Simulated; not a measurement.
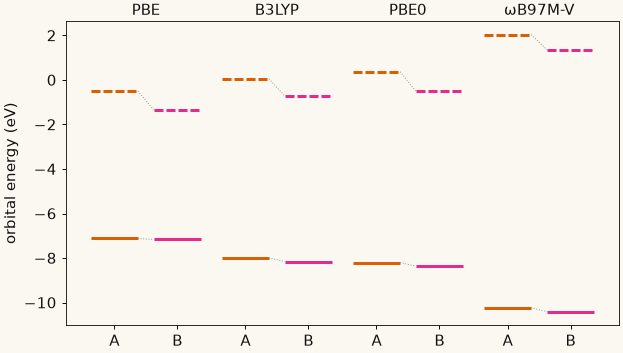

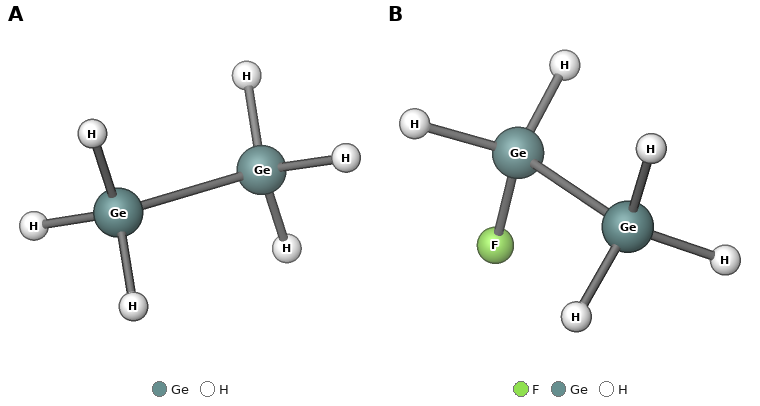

One change: A, Ge₂H₆ (SMILES [GeH3][GeH3]), becomes B, Ge₂H₅F (SMILES [F][GeH2][GeH3]). H on Ge is replaced by F. HOMO (solid) and LUMO (dashed) computed in def2-TZVPP at PBE0-D4/def2-TZVP geometries, both minima by their frequencies, gas phase. Empty levels above zero depend strongly on the basis.

> What does the change do to HOMO and LUMO?

PBE: the HOMO falls by 0.04 eV, the LUMO falls by 0.84 eV, and the separation goes from 6.62 to 5.82 eV. B3LYP: the HOMO falls by 0.16 eV, the LUMO falls by 0.77 eV, and the separation goes from 8.04 to 7.44 eV. PBE0: the HOMO falls by 0.16 eV, the LUMO falls by 0.86 eV, and the separation goes from 8.57 to 7.87 eV. ωB97M-V: the HOMO falls by 0.18 eV, the LUMO falls by 0.67 eV, and the separation goes from 12.26 to 11.77 eV.

> Do the functionals agree on the effect?

They agree on the direction for both levels; the HOMO shift lies between −0.18 and −0.04 eV and the LUMO shift between −0.86 and −0.67 eV, while the separations themselves differ by up to 5.9 eV between functionals.
